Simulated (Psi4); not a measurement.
BN: single-point calculation

System: BN (boron nitride), multiplicity 3.
Method: MP2/cc-pVTZ, UHF (Psi4 1.11).

The geometry was optimised with TPSS/cc-pVDZ.

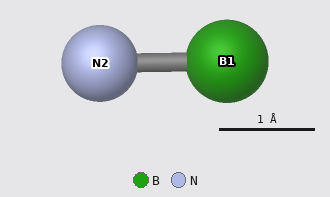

**Figure 1.** The structure as given in the input (ball-and-stick view, seen at a tilt; atoms are numbered from 1 in the order of the input).

Key numbers

| quantity | value |
| --- | --- |
| outcome | converged |
| total energy | −79.233869 hartree |
| SCF energy | −79.013016 hartree |
| MP2 energy | −79.233869 hartree |
| correlation energy | −0.220853 hartree |
| basis functions | 60 |
| ⟨S²⟩ | 2.058 |
| hardware | 1 thread of Intel Xeon (Sapphire Rapids), 64 GiB of memory available, shared host |
| wall time | 2 s |
| peak memory | 0.21 GiB |

Input file (bn.inp)
```
memory 1600 mb

molecule geom {
  0 3
  B      0.000000     0.000000    -0.040513
  N      0.000000     0.000000     1.300281
  symmetry c1
}

set {
  reference uhf
  freeze_core true
}

energy("mp2/cc-pVTZ")
```

Command:
```bash
psi4 -n 1 bn.inp bn.out
```

Log
```
Psi4 1.11 release

  Memory set to   1.490 GiB by Python driver.

    SCF Algorithm Type (re)set to DF.

   => Loading Basis Set <=

    Name: CC-PVTZ
    Role: ORBITAL
    Keyword: BASIS

         ---------------------------------------------------------
                                   SCF
                              UHF Reference
                        1 Threads,   1525 MiB Core
         ---------------------------------------------------------

  ==> Geometry <==

    Molecular point group: c1
    Full point group: C_inf_v

    Geometry (in Angstrom), charge = 0, multiplicity = 3:

       Center              X                  Y                   Z               Mass
    ------------   -----------------  -----------------  -----------------  -----------------
         B            0.000000000000     0.000000000000    -0.750637807509    11.009305360000
         N            0.000000000000     0.000000000000     0.590156192491    14.003074004430

  Running in c1 symmetry.

  Rotational constants: A = ************  B =      1.52140  C =      1.52140 [cm^-1]
  Rotational constants: A = ************  B =  45610.49536  C =  45610.49536 [MHz]
  Nuclear repulsion =   13.813607737989582

  Charge       = 0
  Multiplicity = 3
  Electrons    = 12
  Nalpha       = 7
  Nbeta        = 5

  ==> Algorithm <==

  SCF Algorithm Type is DF.
  DIIS enabled.
  MOM disabled.
  Fractional occupation disabled.
  Guess Type is SAD.
  Energy threshold   = 1.00e-08
  Density threshold  = 1.00e-08
  Integral threshold = 1.00e-12

  ==> Primary Basis <==

  Basis Set: CC-PVTZ
    Blend: CC-PVTZ
    Number of shells: 20
    Number of basis functions: 60
    Number of Cartesian functions: 70
    Spherical Harmonics?: true
    Max angular momentum: 3

   => Loading Basis Set <=

    Name: (CC-PVTZ AUX)
    Role: JKFIT
    Keyword: DF_BASIS_SCF

  ==> Integral Setup <==

  DFHelper Memory: AOs need 0.005 GiB; user supplied 1.118 GiB.
  SCF_SUBTYPE=INCORE selected. In-core MEM_DF algorithm will be used.
  Using in-core AOs.

  ==> MemDFJK: Density-Fitted J/K Matrices <==

    J tasked:                   Yes
    K tasked:                   Yes
    wK tasked:                   No
    Memory [MiB]:              1144
    Algorithm:                 Core
    Schwarz Cutoff:           1E-12
    Mask sparsity (%):       0.0000
    Fitting Condition:        1E-10

   => Auxiliary Basis Set <=

  Basis Set: (CC-PVTZ AUX)
    Blend: CC-PVTZ-JKFIT
    Number of shells: 50
    Number of basis functions: 158
    Number of Cartesian functions: 192
    Spherical Harmonics?: true
    Max angular momentum: 4

  Minimum eigenvalue in the overlap matrix is 2.7693541368E-03.
  Reciprocal condition number of the overlap matrix is 6.8368711029E-04.
    Using symmetric orthogonalization.

  ==> Pre-Iterations <==

  SCF Guess: Superposition of Atomic Densities via on-the-fly atomic UHF (no occupation information).

   -------------------------
    Irrep   Nso     Nmo
   -------------------------
     A         60      60
   -------------------------
    Total      60      60
   -------------------------

  ==> Iterations <==

                           Total Energy        Delta E     RMS |[F,P]|

   @DF-UHF iter SAD:   -77.88818946822572   -7.78882e+01   0.00000e+00
   @DF-UHF iter   1:   -78.94245029178120   -1.05426e+00   5.80637e-03 ADIIS/DIIS
   @DF-UHF iter   2:   -78.97696725631997   -3.45170e-02   4.45077e-03 ADIIS/DIIS
   @DF-UHF iter   3:   -79.01085210421803   -3.38848e-02   4.76939e-04 ADIIS/DIIS
   @DF-UHF iter   4:   -79.01203312621875   -1.18102e-03   1.59067e-04 ADIIS/DIIS
   @DF-UHF iter   5:   -79.01232522251115   -2.92096e-04   1.04773e-04 ADIIS/DIIS
   @DF-UHF iter   6:   -79.01250519046680   -1.79968e-04   8.39449e-05 DIIS
   @DF-UHF iter   7:   -79.01269734002666   -1.92150e-04   6.59694e-05 DIIS
   @DF-UHF iter   8:   -79.01285873921496   -1.61399e-04   4.85685e-05 DIIS
   @DF-UHF iter   9:   -79.01301015088754   -1.51412e-04   1.44840e-05 DIIS
   @DF-UHF iter  10:   -79.01301509501869   -4.94413e-06   5.92072e-06 DIIS
   @DF-UHF iter  11:   -79.01301576343249   -6.68414e-07   3.30634e-06 DIIS
   @DF-UHF iter  12:   -79.01301594967204   -1.86240e-07   1.41846e-06 DIIS
   @DF-UHF iter  13:   -79.01301598008901   -3.04170e-08   4.64921e-07 DIIS
   @DF-UHF iter  14:   -79.01301598160303   -1.51402e-09   1.15045e-07 DIIS
   @DF-UHF iter  15:   -79.01301598183043   -2.27402e-10   6.48409e-08 DIIS
   @DF-UHF iter  16:   -79.01301598185468   -2.42437e-11   6.21827e-09 DIIS
  Energy and wave function converged.

  ==> Post-Iterations <==

   @Spin Contamination Metric:   5.818312031E-02
   @S^2 Expected:                2.000000000E+00
   @S^2 Observed:                2.058183120E+00
   @S   Expected:                1.000000000E+00
   @S   Observed:                1.000000000E+00

    Orbital Energies [Eh]
    ---------------------

    Alpha Occupied:

       1A    -15.602294     2A     -7.708722     3A     -1.128130
       4A     -0.595525     5A     -0.506585     6A     -0.491698
       7A     -0.423105

    Alpha Virtual:

       8A      0.077136     9A      0.108736    10A      0.186338
      11A      0.245034    12A      0.287866    13A      0.291658
      14A      0.501516    15A      0.502579    16A      0.512634
      17A      0.641852    18A      0.643666    19A      0.659366
      20A      0.698365    21A      0.749513    22A      1.043518
      23A      1.090454    24A      1.308295    25A      1.309555
      26A      1.443374    27A      1.476120    28A      1.485389
      29A      1.578758    30A      1.616400    31A      1.882221
      32A      1.882229    33A      1.929882    34A      1.992700
      35A      1.992996    36A      2.055766    37A      2.071170
      38A      2.083193    39A      2.084411    40A      2.378033
      41A      2.528532    42A      2.558724    43A      2.563522
      44A      3.483494    45A      3.542614    46A      3.694993
      47A      4.276668    48A      4.276701    49A      4.520112
      50A      4.520246    51A      4.902952    52A      4.940402
      53A      4.950047    54A      4.973025    55A      4.974034
      56A      5.376946    57A      5.417119    58A      5.549590
      59A      5.565425    60A      8.918264

    Beta Occupied:

       1A    -15.587625     2A     -7.676978     3A     -1.021670
       4A     -0.512917     5A     -0.437412

    Beta Virtual:

       6A     -0.000045     7A      0.011204     8A      0.142364
       9A      0.205264    10A      0.205415    11A      0.336247
      12A      0.346697    13A      0.363271    14A      0.544771
      15A      0.544886    16A      0.580354    17A      0.660244
      18A      0.689296    19A      0.689597    20A      0.735865
      21A      0.798566    22A      1.071339    23A      1.134589
      24A      1.353398    25A      1.354387    26A      1.516250
      27A      1.521198    28A      1.521215    29A      1.627133
      30A      1.642895    31A      1.914095    32A      1.914096
      33A      1.983675    34A      2.042210    35A      2.042477
      36A      2.116633    37A      2.116701    38A      2.122942
      39A      2.132304    40A      2.416396    41A      2.571588
      42A      2.574651    43A      2.601793    44A      3.533252
      45A      3.558304    46A      3.721537    47A      4.304078
      48A      4.304079    49A      4.548314    50A      4.548320
      51A      4.953722    52A      4.959464    53A      4.963166
      54A      5.005503    55A      5.005799    56A      5.413804
      57A      5.415309    58A      5.567093    59A      5.585763
      60A      8.941604

    Final Occupation by Irrep:
              A
    DOCC [     5 ]
    SOCC [     2 ]
    NA   [     7 ]
    NB   [     5 ]

  @DF-UHF Final Energy:   -79.01301598185468

   => Energetics <=

    Nuclear Repulsion Energy =             13.8136077379895816
    One-Electron Energy =                -133.9605859453501466
    Two-Electron Energy =                  41.1339622255058828
    Total Energy =                        -79.0130159818546787

  UHF NO Occupations:
  HONO-2 :    5  A 1.9725742
  HONO-1 :    6  A 1.0000000
  HONO-0 :    7  A 1.0000000
  LUNO+0 :    8  A 0.0274258
  LUNO+1 :    9  A 0.0015765
  LUNO+2 :   10  A 0.0004655
  LUNO+3 :   11  A 0.0000007

Computation Completed

Properties will be evaluated at   0.000000,   0.000000,   0.000000 [a0]

Properties computed using the SCF density matrix

 Multipole Moments:

 ------------------------------------------------------------------------------------
     Multipole            Electronic (a.u.)      Nuclear  (a.u.)        Total (a.u.)
 ------------------------------------------------------------------------------------

 L = 1.  Multiply by 2.5417464519 to convert [e a0] to [Debye]
 Dipole X            :          0.0000000            0.0000000            0.0000000
 Dipole Y            :         -0.0000000            0.0000000           -0.0000000
 Dipole Z            :         -1.7933688            0.7141356           -1.0792331
 Magnitude           :                                                    1.0792331

 ------------------------------------------------------------------------------------

	total time  =          0 seconds =       0.00 minutes

  //>>>>>>>>>>>>>>>>>>>>>>>>>>>>>>>>>>>//
  //               DFMP2               //
  //<<<<<<<<<<<<<<<<<<<<<<<<<<<<<<<<<<<//

   => Loading Basis Set <=

    Name: (CC-PVTZ AUX)
    Role: RIFIT
    Keyword: DF_BASIS_MP2

	 --------------------------------------------------------
	                          DF-MP2
	      2nd-Order Density-Fitted Moller-Plesset Theory
	              UMP2 Wavefunction,   1 Threads

	 --------------------------------------------------------

	 --------------------------------------------------------
	                 NBF =    60, NAUX =   162
	 --------------------------------------------------------
	   CLASS    FOCC     OCC    AOCC    AVIR     VIR    FVIR
	   ALPHA       2       7       5      53      53       0
	    BETA       2       5       3      55      55       0
	 --------------------------------------------------------

	-----------------------------------------------------------
	 ==================> DF-MP2 Energies <====================
	-----------------------------------------------------------
	 Reference Energy          =     -79.0130159818546787 [Eh]
	 Singles Energy            =      -0.0000000000000000 [Eh]
	 Same-Spin Energy          =      -0.0576214449784253 [Eh]
	 Opposite-Spin Energy      =      -0.1632317453685620 [Eh]
	 Correlation Energy        =      -0.2208531903469873 [Eh]
	 Total Energy              =     -79.2338691722016648 [Eh]
	-----------------------------------------------------------
	 ================> DF-SCS-MP2 Energies <==================
	-----------------------------------------------------------
	 SCS Same-Spin Scale       =       0.3333333333333333 [-]
	 SCS Opposite-Spin Scale   =       1.2000000000000000 [-]
	 SCS Same-Spin Energy      =      -0.0192071483261418 [Eh]
	 SCS Opposite-Spin Energy  =      -0.1958780944422744 [Eh]
	 SCS Correlation Energy    =      -0.2150852427684161 [Eh]
	 SCS Total Energy          =     -79.2281012246230887 [Eh]
	-----------------------------------------------------------

	total time  =          0 seconds =       0.00 minutes

    Psi4 run time: 0:00:00.84
```
